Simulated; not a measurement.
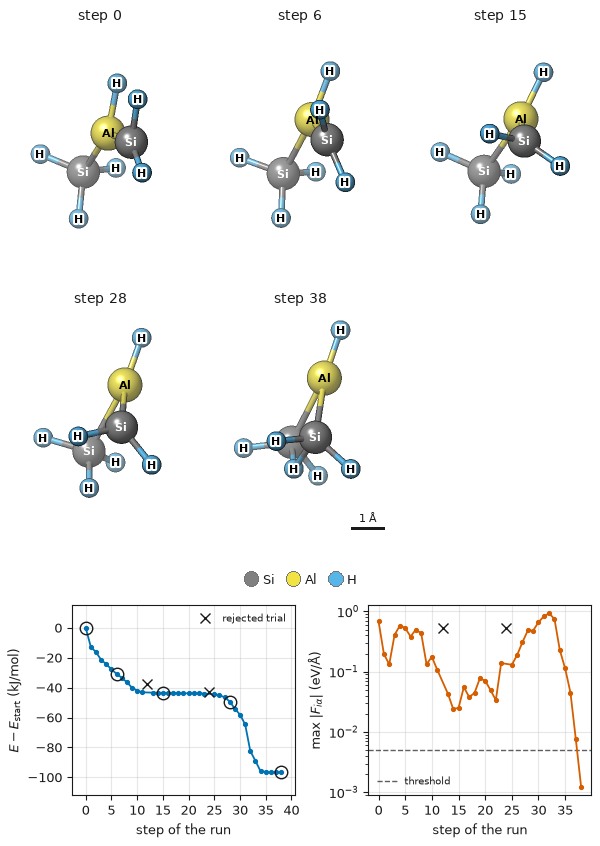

Frames of a relaxation of AlSi2H6 (charge +1), marked on the history of the run. A ball-and-stick model, seen from a free direction.

These are results of RKS PBE0-D4/def2-TZVP, not measurements. Settings: force threshold 0.005 eV/Å; at most 200 steps.

Question: Describe the path.

Answer: An H atom moves most after the best rigid fit: 2.72 Å. By element the largest moves are H 2.72 Å, Al 1.28 Å, Si 1.19 Å. Some distances before and after: H–Si 4.917 → 1.679 Å, Si–Si 4.742 → 2.780 Å, H–Si 1.485 → 1.679 Å, Al–Si 2.555 → 2.441 Å. New bonds form: H–Si (4.92 → 1.68 Å). Among the angles between lasting bonds that change: Si–Al–Si 144.4° → 69.4°, Si–Al–H 81.7° → 145.3°, Al–Si–H 147.3° → 122.9°. Among other motions, torsion angles change about Al–Si by about 85°. After 36 accepted moves (38 points after the start) the energy has fallen by 96.6 kJ/mol. The largest force component goes from 0.68 to 0.0012 eV/Å. The line search rejected the trial steps at points 12, 24 of the run, counted from 0. The run took 3.1 min on 2 threads of Intel Xeon Platinum 8259CL @ 2.50GHz (shared host). From step 0 to 6: an H atom moves most (0.79 Å), energy −30.8 kJ/mol. From step 6 to 15: an H atom moves most (1.14 Å), energy −12.7 kJ/mol. From step 15 to 28: H atoms move most (0.95 Å), energy −5.76 kJ/mol. From step 28 to 38: an H atom moves most (0.75 Å), energy −47.4 kJ/mol.

```csv
step,"E − E(0), kJ/mol","largest force component, eV/Å",note
0,0.00,0.6833,
1,-12.81,0.1969,
2,-16.26,0.1325,
3,-21.36,0.4081,
4,-24.33,0.5838,
5,-27.65,0.5308,
6,-30.79,0.3835,
7,-33.32,0.5015,
8,-36.37,0.4315,
9,-40.00,0.1333,
10,-41.93,0.1766,
11,-43.11,0.1080,
13,-43.33,0.0434,
14,-43.41,0.0241,
16,-43.55,0.0555,
17,-43.63,0.0379,
19,-43.76,0.0774,
20,-43.79,0.0710,
22,-43.85,0.0338,
23,-43.90,0.1393,
25,-44.38,0.1305,
26,-45.01,0.1893,
28,-49.26,0.4837,
29,-54.11,0.4823,
31,-64.58,0.8298,
32,-82.38,0.9280,
34,-95.94,0.2290,
35,-96.28,0.1134,
37,-96.64,0.0076,
38,-96.65,0.0012,
```
